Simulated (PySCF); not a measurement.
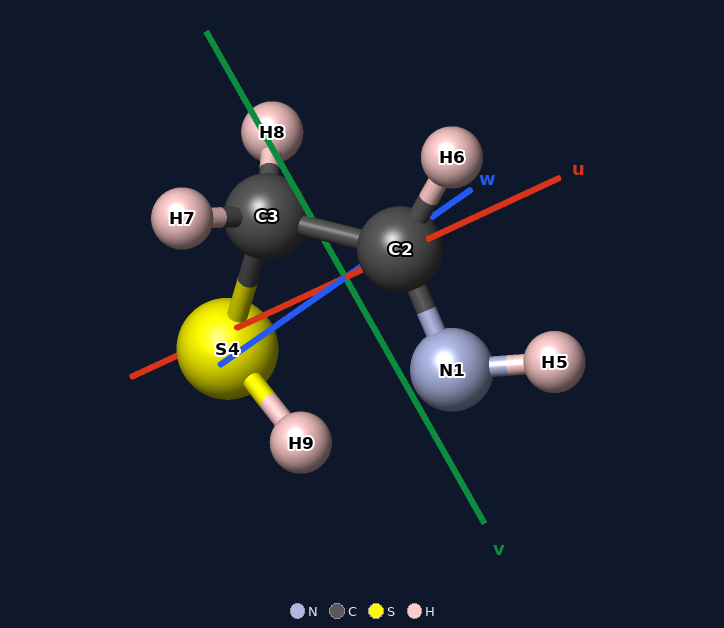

The lines u, v and w are the principal axes of the static dipole polarisability. Geometry: a frame of a GFN2-xTB molecular-dynamics simulation, not a minimum. Method: PBE0/def2-SVPD (PySCF 2.14.0).

Question: Along which axis is the molecule most polarisable, and along which least?

Answer: Most along u, least along w.

Question: Give the three principal values.

Answer: u 66.7, v 57.0, w 43.8 bohr³; mean 55.8, anisotropy 19.9 bohr³.

The TDDFT PBE0/def2-SVPD run behind this (9 atoms in its input) needed 5.6 s of wall time on one thread of Arm Neoverse V1, with a peak memory of 0.57 GiB. The host was shared with other jobs.
